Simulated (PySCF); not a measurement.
Input file:

```
{"job": {"kind": "nmr", "xc": "PBE0", "basis": {"default": "pcSseg-1", "Al": "pcSseg-2"}}, "charge": 0, "multiplicity": 1}
Al     0.992486     1.092395     0.820868
C      0.154294     1.532993     2.540433
C      2.704474     1.787996     0.179929
S     -0.577843     1.408434    -0.943737
C     -2.196487     1.324612    -0.105591
Al    -0.100171    -0.869515    -1.444908
C     -1.771193    -1.899932    -1.442392
C      1.234658    -0.861224    -2.873942
S      1.097151    -1.273090     0.570274
C     -0.172371    -1.892491     1.724610
H     -0.046775     2.615633     2.609387
H     -0.797868     1.012816     2.731619
H      0.834173     1.280871     3.372833
H      3.524008     1.504446     0.861594
H      2.688559     2.889469     0.122789
H      2.968773     1.412782    -0.822209
H     -2.401741     2.303220     0.346601
H     -2.219087     0.554871     0.675263
H     -2.965494     1.101245    -0.855852
H     -2.354996    -1.816327    -0.511885
H     -2.426955    -1.577058    -2.269030
H     -1.563766    -2.972045    -1.600682
H      1.601731    -1.881937    -3.074400
H      0.808851    -0.472717    -3.814302
H      2.112480    -0.240131    -2.632038
H     -1.094750    -1.300660     1.684481
H     -0.399499    -2.933734     1.462894
H      0.237357    -1.853921     2.741931
```

Command:

```sh
OMP_NUM_THREADS=2 python probes_run.py task.json out
```

Geometry: PBE0-D3(BJ)/def2-SVP.

The calculation used PBE0/pcSseg-1 Al:pcSseg-2, SCF density, gas phase, non-relativistic in PySCF 2.14.0.

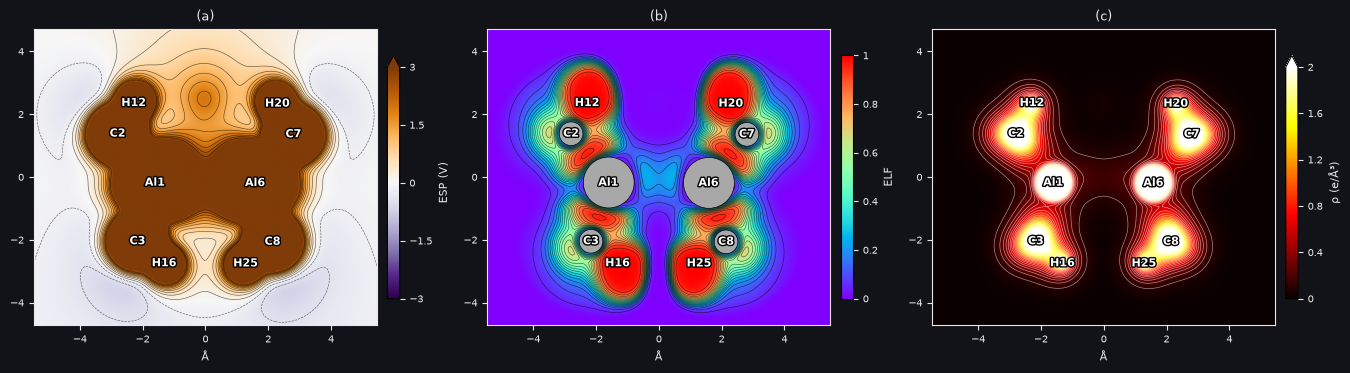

C6H18Al2S2 ((Me2Al-mu-SMe)2). (a) electrostatic potential; (b) ELF; (c) total electron density on the plane of atoms C2, Al1 and C3. Grey discs cover the atomic cores in the ELF map.

Read the bonding off the picture.

Answer.
- The section cuts through Al, C and H sites.
- C–Al (1.96 Å): ρ is about 0.74 e/Å³ halfway; the ELF peaks at about 0.95 between the atoms, as expected for a polar covalent bond.
- C–H (1.10 Å): ρ is about 1.8 e/Å³ halfway; the ELF climbs to about 1 towards the hydrogen, as it does in any bond to H; a covalent bond by its length.
- Outside the dense part of the molecule the potential is most negative (−0.7 V) near C3 and C8.

The PBE0/pcSseg-1 Al:pcSseg-2 NMR shielding run behind this (28 atoms in its input) took 66 s on 2 threads of Intel Xeon 6975P-C, with a peak memory of 2.5 GiB. The host was shared with other jobs.
